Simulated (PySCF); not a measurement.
# Atomic calculation, with input and output: Si²⁺

System: Si²⁺, configuration 1s2 2s2 2p6 3d2, multiplicity 3.
Method: unrestricted HF, x2c-QZVPPall plus 1 even-tempered diffuse shell per l, spin-free X2C-1e, Gaussian nucleus (PySCF).

### Input
```python
from pyscf import gto, scf, dft, mp, cc
import basis_set_exchange as bse
mol = gto.M(atom="Si 0 0 0", charge=2, spin=2, symmetry="D2h",
            basis=gto.basis.parse(bse.get_basis("x2c-QZVPPall", elements=["Si"], fmt="nwchem", augment_diffuse=1)),
            nucmod="G")
mf = scf.UHF(mol).sfx2c1e()
mf.irrep_nelec = {'Ag': (3, 2), 'B1g': (1, 0), 'B1u': (1, 1), 'B2u': (1, 1), 'B3u': (1, 1)}
mf.kernel()
```

The script is an equivalent of what the driver set up; the driver started from orbitals of its own, so the log can be shorter than this script's would be, and it computed the properties (radii, ⟨L²⟩, response) afterwards. It held the occupations shell by shell, which the script's counts by irreducible representation don't always enforce.

### Output (extracts)
```
damping factor = 0
level_shift factor = 0
DIIS = <class 'pyscf.scf.diis.CDIIS'>
diis_start_cycle = 1
diis_space = 10
diis_damp = 0
SCF conv_tol = 1e-09
SCF conv_tol_grad = None
number electrons alpha = 7  beta = 5
cycle= 1 E= -287.30118621246  delta_E= -0.000313  |g|= 0.00398  |ddm|= 0.0102
cycle= 2 E= -287.301194173392  delta_E= -7.96e-06  |g|= 0.000643  |ddm|= 0.00173
cycle= 3 E= -287.301194419159  delta_E= -2.46e-07  |g|= 2.6e-05  |ddm|= 0.000393
cycle= 4 E= -287.30119442029  delta_E= -1.13e-09  |g|= 5.24e-06  |ddm|= 4.46e-05
cycle= 5 E= -287.301194420341  delta_E= -5.16e-11  |g|= 1.08e-06  |ddm|= 1.04e-05
converged SCF energy = -287.301194420341  <S^2> = 2.0000641  2S+1 = 3.0000427
```

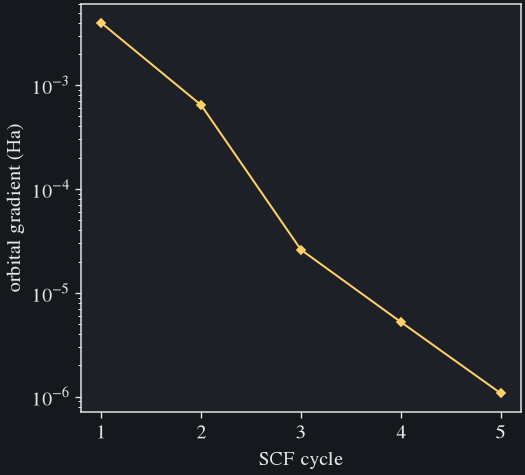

**Figure 1.** Convergence: orbital gradient against the SCF cycle. The residual falls at every step. It goes from 0.0040 to 1.1×10⁻⁶ in 5 steps.

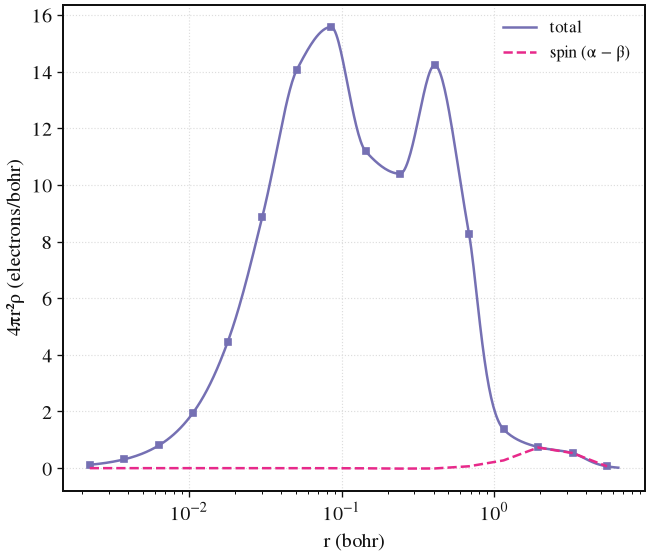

**Figure 2.** Spherically averaged radial density 4πr²ρ of the mean field and its spin part; markers are the stored points, which are sparse, and the line is a monotone interpolation between them. The largest stored value is 15.6 electrons/bohr at r = 0.085 bohr. Root-mean-square radii of the shells: 1s 0.129, 2p 0.594, 2s 0.611, 3d 3.00 bohr.

### Key numbers

| quantity | value |
| --- | --- |
| outcome | converged |
| total energy | −287.301194 hartree |
| ⟨S²⟩ | 2.000 |
| ⟨L²⟩ | 12.00 |
| SCF iterations | 5 |
| hardware | 1 CPU thread, shared host |
| CPU time | 33 s (integrals apart) |

### Remarks

The driver held the occupations shell by shell, and empty s and p levels lie below the filled 3d. The script shown fixes the counts by irreducible representation only, so by itself it can fall to another configuration. This is not the ground configuration of the species. To bear in mind: unstable response matrix: no polarizability.
